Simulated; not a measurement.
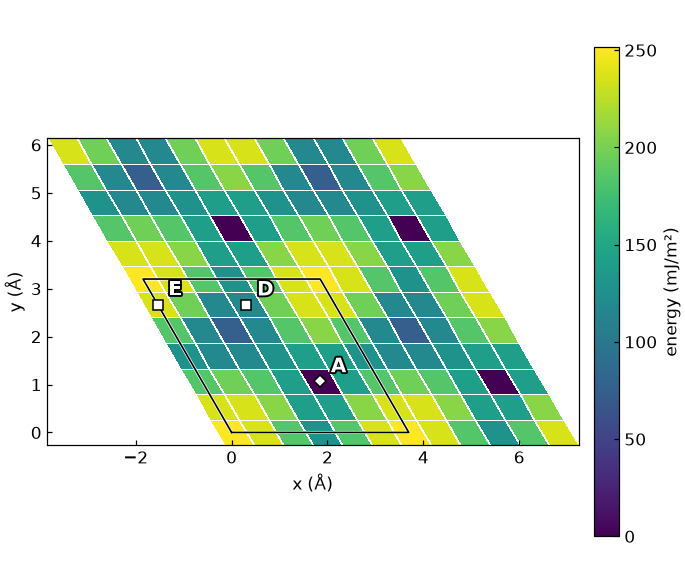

A bilayer of two SbP sheets of the honeycomb type (4 atoms in the cell). 
- The upper layer of a bilayer is slid over the lower one; relaxed at each slide: the heights of all atoms; the origin of the map has Sb4 above P1.
- Places are given modulo a cell vector. The map is drawn in real space over the plane of the slide.
- Grid: 6 × 6 points; 10 points were computed and 26 follow by symmetry.
- Energies are in mJ/m², from the lowest grid point.
- The relaxed layer distance jumps between some neighbouring points.
- Method: DFT PBE+D3(BJ), scalar-relativistic, plane waves, PAW. Settings: cutoff 420 eV, k-mesh 9×9×1, gaussian smearing 0.05 eV, no spin polarisation.

Drawn: one coloured cell a grid point, the outline of one cell of the 2 × 2 shown, lettered points.

> Rank the lettered points by energy, lowest first.

A (0 mJ/m²), D (118 mJ/m²), E (236 mJ/m²).

Time and hardware: the run behind this (4 atoms in its input) needed 12 min of wall time on one thread of Arm Neoverse V2. The host was shared with other jobs. The program was a development build.
